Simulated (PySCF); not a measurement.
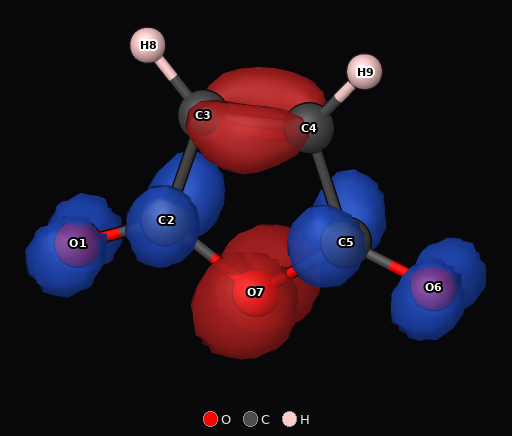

Figure. C$_{4}$H$_{2}$O$_{3}$, SMILES `O=C1C=CC(=O)O1`. Unrelaxed difference density of S₃ less the ground state (TDA singlet states), ±0.05 e/Å³; blue: gain, red: loss.

Level of theory: B3LYP/6-31+G* (PySCF), at a geometry from GFN2-xTB. No frequency check shows the geometry to be a minimum.

### How does the charge move on excitation?

0.63 e is displaced in all, of which about 0.5 e passes between atoms: O7 (0.38 e) and C3 and C4 (0.05 e each) lose electrons and O1 and O6 (0.14 e each) and C2 and C5 (0.11 e each) gain them. The state: 5.58 eV (222 nm), f = 0.005; the leading pair carries 98 %; hole on O7 (41 %), C3 and C4 (21 % each) and C2 and C5 (5 % each), electron on O1 and O6 (16 % each) and C2, C3, C4 and C5 (16 % each); their centroids lie 0.0 Å apart.

Time and hardware: the PySCF run behind this (9 atoms in its input) took 2.2 min of wall time on one thread of Intel Xeon Platinum 8488C (Sapphire Rapids). The host was shared, so the time is rough.
